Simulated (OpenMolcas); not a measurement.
**Run report: GeH$_{2}$ClF, excited-state calculation (part 1 of 3)**

The run: excited-state calculation of GeH$_{2}$ClF, SMILES [F][GeH2][Cl]. Method and program: CASSCF/ANO-RCC-VDZ, DKH2 (OpenMolcas 26.06).

The geometry comes from this level: PBE0-D4/def2-TZVP.

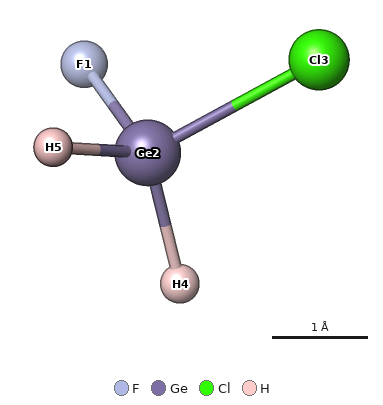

*The structure as given in the input (ball-and-stick view, seen at a tilt; atoms are numbered from 1 in the order of the input). Sticks mark near contacts.*

## Summary

```tsv
quantity	value
outcome	converged
total energy	−2658.648019 hartree
CASSCF energy	−2658.648019 hartree
basis functions	48
hardware	1 thread of Intel Xeon (Granite Rapids), 64 GiB of memory available, shared host
wall time	5.1 s
peak memory	0.42 GiB
```

## Notes

Further notes kept with the run: an active orbital turned away from the chosen space.

## Input
```
* ClFGeH2 CASSCF
&GATEWAY
COORD
5
bohr
F     -0.45731372    -0.95998087     3.00201892
Ge     0.26437268    -0.16856357    -0.08598254
Cl    -2.62728623     2.35252005    -1.32072959
H      0.12774549    -2.59931828    -1.63914844
H      2.78677912     1.23625883    -0.03458199
BASIS=ANO-RCC-VDZ
GROUP=NoSym
&SEWARD
&RASSCF
FILEORB=$CurrDir/step1.ScfOrb
SPIN=1
NACTEL=4 0 0
INACTIVE=28
RAS2=4
CIROOT=4 4 1
ORBLISTING=NoCore
ORBAPPEAR=Compact
```

Run as:
```bash
export MOLCAS_MEM=1860
pymolcas step2.inp > step2.log
```

## Log
```
--- Start Module: gateway ---

                                              &GATEWAY

                       available to each process: 1.9 GB of memory, 1 thread

++    Symmetry information:
      ---------------------

                    Character Table for C1

                             E
                    a        1  x, y, xy, Rz, z, xz, Ry, yz, Rx, I
--

++    Basis set information:
      ----------------------

      Basis set label: F.ANO-RCC...3S2P.

      Electronic valence basis set:
      ------------------
      Associated Effective Charge   9.000000 au
      Associated Actual Charge      9.000000 au
      Nuclear Model: Point charge

      Shell  nPrim  nBasis  Cartesian Spherical Contaminant
         s      14       3        X
         p       9       2        X

      Basis set label: GE.ANO-RCC...5S4P1D.

      Electronic valence basis set:
      ------------------
      Associated Effective Charge  32.000000 au
      Associated Actual Charge     32.000000 au
      Nuclear Model: Point charge

      Shell  nPrim  nBasis  Cartesian Spherical Contaminant
         s      20       5        X
         p      17       4        X
         d      11       1                 X

      Basis set label: CL.ANO-RCC...4S3P.

      Electronic valence basis set:
      ------------------
      Associated Effective Charge  17.000000 au
      Associated Actual Charge     17.000000 au
      Nuclear Model: Point charge

      Shell  nPrim  nBasis  Cartesian Spherical Contaminant
         s      17       4        X
         p      12       3        X

      Basis set label: H.ANO-RCC...2S.

      Electronic valence basis set:
      ------------------
      Associated Effective Charge   1.000000 au
      Associated Actual Charge      1.000000 au
      Nuclear Model: Point charge

      Shell  nPrim  nBasis  Cartesian Spherical Contaminant
         s       8       2        X
--

++    Molecular structure info:
      -------------------------

                    ************************************************
                    **** Cartesian Coordinates / bohr, angstrom ****
                    ************************************************

     Center  Label                x              y              z                     x              y              z
        1      F1              -0.457314      -0.959981       3.002019             -0.242000      -0.508000       1.588600
        2      GE2              0.264373      -0.168564      -0.085983              0.139900      -0.089200      -0.045500
        3      CL3             -2.627286       2.352520      -1.320730             -1.390300       1.244900      -0.698900
        4      H4               0.127745      -2.599318      -1.639148              0.067600      -1.375500      -0.867400
        5      H5               2.786779       1.236259      -0.034582              1.474700       0.654200      -0.018300

                    ***************************************
                    *    InterNuclear Distances / bohr    *
                    ***************************************

               1 F1            2 GE2           3 CL3           4 H4            5 H5
    1 F1       0.000000
    2 GE2      3.268475        0.000000
    3 CL3      5.862388        4.030156        0.000000
    4 H4       4.956829        2.887830        5.675587        0.000000
    5 H5       4.956667        2.887681        5.675590        4.935255        0.000000

                    *******************************************
                    *    InterNuclear Distances / angstrom    *
                    *******************************************

               1 F1            2 GE2           3 CL3           4 H4            5 H5
    1 F1       0.000000
    2 GE2      1.729602        0.000000
    3 CL3      3.102242        2.132666        0.000000
    4 H4       2.623041        1.528174        3.003392        0.000000
    5 H5       2.622955        1.528095        3.003393        2.611625        0.000000

                    **************************************
                    *    Valence Bond Angles / degree    *
                    **************************************
                          Atom centers                 Phi
                      4 H4       2 GE2      5 H5       117.41
--

            Nuclear Potential Energy            281.18260714 au

--- Stop Module: gateway /rc=_RC_ALL_IS_WELL_ ---

--- Start Module: seward ---

                                              &SEWARD

                       available to each process: 1.9 GB of memory, 1 thread

               SEWARD will generate:
                  Multipole Moment integrals up to order  2
                  Kinetic Energy integrals
                  Nuclear Attraction integrals (point charge)
                  One-Electron Hamiltonian integrals
                  Velocity integrals
                  Relativistic Douglas-Kroll-Hess integrals:
                    - Parametrization         : EXP
                    - DKH order of Hamiltonian: 2
                    - DKH order of Properties : 0
                         - multipole moment operators
                         - electric potential operators
                         - contact operators
                  Orbital angular momentum around ( -0.6011   0.3864   0.0216 )
                  Velocity quadrupole around ( -0.6011   0.3864   0.0216 )
                  Atomic mean-field integrals
                  Two-Electron Repulsion integrals

                   Integrals are discarded if absolute value <: 1.00E-14
                   Integral cutoff threshold is set to       <: 1.00E-16

            Nuclear Potential Energy            281.18260714 au

      Basis set specifications :
      Symmetry species         a
      Basis functions           48

--- Stop Module: seward /rc=_RC_ALL_IS_WELL_ ---
--- Module seward spent 2 seconds ---

--- Start Module: rasscf ---

                                              &RASSCF

                       available to each process: 1.9 GB of memory, 1 thread

      Header of the ONEINT file:
      --------------------------

      OrdInt status: non-squared

      Cartesian coordinates in angstrom:
      -----------------------------------------------------
      No.  Label        X            Y            Z
      -----------------------------------------------------
       1   F1        -0.24200000  -0.50800000   1.58860000
       2   GE2        0.13990000  -0.08920000  -0.04550000
       3   CL3       -1.39030000   1.24490000  -0.69890000
       4   H4         0.06760000  -1.37550000  -0.86740000
       5   H5         1.47470000   0.65420000  -0.01830000
      -----------------------------------------------------
      Nuclear repulsion energy =  281.18260714

++    Wave function specifications:
      -----------------------------

      Number of closed shell electrons          56
      Number of electrons in active shells       4
      Max number of holes in RAS1 space          0
      Max nr of electrons in RAS3 space          0
      Number of inactive orbitals               28
      Number of active orbitals                  4
      Number of secondary orbitals              16
      Spin quantum number                      0.0
      State symmetry                             1
--

++    Orbital specifications:
      -----------------------

      Symmetry species                           1
                                                 a
      Frozen orbitals                            0
      Inactive orbitals                         28
      Active orbitals                            4
      RAS1 orbitals                              0
      RAS2 orbitals                              4
      RAS3 orbitals                              0
      Secondary orbitals                        16
      Deleted orbitals                           0
      Number of basis functions                 48
--

++    CI expansion specifications:
      ----------------------------

      Number of CSFs                            20
      Number of spin combinations               21
      Number of determinants                    36
      Number of root(s) required                 4
      Root chosen for geometry opt.              4
      CI roots used                              1     2     3     4
      weights                                0.250 0.250 0.250 0.250
      highest root included in the CI            4
      max. size of the explicit Hamiltonian     20
--

++    Optimization specifications:
      ----------------------------

      RASSCF algorithm: Conventional
      Maximum number of macro iterations       200
      Maximum number of SX iterations          100
      Threshold for RASSCF energy            1.000E-08
      Threshold for max MO rotation          1.000E-01
      Threshold for max BLB element          1.000E-04
      Level shift parameter                  5.000E-01
      Make Quasi-Newton update
--

      The MO-coefficients are taken from the file:
      step1.ScfOrb
      Title: SCF orbitals

      Total molecular charge    0.00

      ************************************************************************************************************************
      *                                            Wave function control section                                             *
      ************************************************************************************************************************

                                         RASSCF iterations: Energy and convergence statistics
                                         ----------------------------------------------------
```
